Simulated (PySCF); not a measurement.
C$_{3}$HfN$_{3}$ (charge +1)

The calculation's input:

```
mol = gto.M(atom='''
Hf    -0.00000    -0.00000     0.67617
N      1.83664     0.00000    -0.07710
C      2.92931     0.00000    -0.58094
N     -0.91832     1.59057    -0.07710
C     -1.46466     2.53686    -0.58094
N     -0.91832    -1.59058    -0.07710
C     -1.46465    -2.53686    -0.58094''',
    basis={'Hf': 'def2-SVP', 'N': 'def2-SVP', 'C': 'def2-SVP'},
    ecp={'Hf': 'def2-SVP'},
    charge=1, spin=0)
mf = dft.RKS(mol, xc='PBE0')
mf.grids.atom_grid = (75, 302)  # f atoms: at least (60, 302), unpruned
mf = mf.density_fit()  # Hf def2-universal-JKFIT, N def2-universal-JKFIT, C def2-universal-JKFIT
mf.conv_tol = 1e-09; mf.max_cycle = 55
mf.kernel(dm0)
```

Command:

```sh
OMP_NUM_THREADS=2 python run.py
```

Core potentials replace the inner electrons of Hf.

The calculation used RKS PBE0, Hf def2-SVP with ECP60, N def2-SVP, C def2-SVP; non-relativistic Hamiltonian with scalar-relativistic core potentials where named; density fitting (PySCF 2.14.0).

Predict the electron density and electron localisation function between the atoms.

Answer. C–N (1.20 Å): the density is about 3.3 e/Å³ at the midpoint; the ELF peaks at about 0.90 between the atoms (a multiple bond).
Hf–N (1.99 Å): ρ at the midpoint is about 0.89 e/Å³; the ELF peaks at about 0.90 in the valence shell of N, 0.6 Å from its nucleus, and drops to about 0.25 between the two atoms.

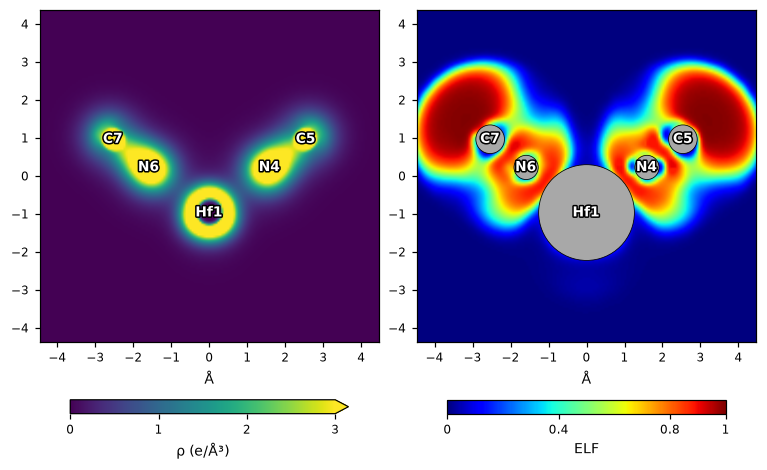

Computed electron density and electron localisation function on the plane of atoms N4, Hf1 and N6, in this order. Grey discs cover the atomic cores in the ELF map. 

The PySCF run behind this (7 atoms in its input) took 17 s on 2 threads of Arm Neoverse V1. The host was shared with other jobs, which can slow a run.
